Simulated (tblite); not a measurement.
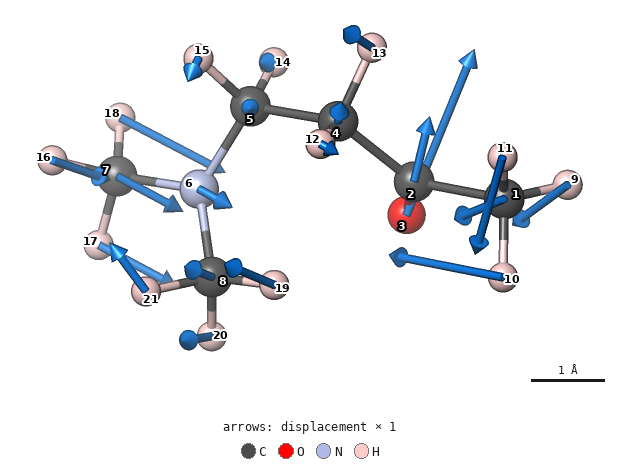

A relaxation of C6H13NO. The starting structure is drawn; blue arrows show the displacements, at their true length. The two geometries are superimposed by the best rigid fit.

A ball-and-stick model, seen at a tilt.

These are results of tblite, GFN2-xTB geometry optimisation, gas phase, not measurements. 

> What happened in the run?

O3 moves most after the best rigid fit: 2.60 Å. By element the largest moves are O 2.60 Å, H 2.26 Å, C 1.25 Å, N 0.60 Å. Some distances before and after: C4–C5 1.489 → 1.540 Å, N6–C8 1.400 → 1.448 Å, C7–H16 1.144 → 1.101 Å, C5–N6 1.412 → 1.453 Å. Among the angles between lasting bonds that change: N6–C8–H19 118.4° → 109.7°, C7–N6–C8 119.3° → 111.3°, C5–N6–C8 119.8° → 112.2°. Among other motions, groups turn about C2–C4 by about 95°, C1–C2 by about 55°. The energy falls by 19.0 kcal/mol in 216 geometry steps.
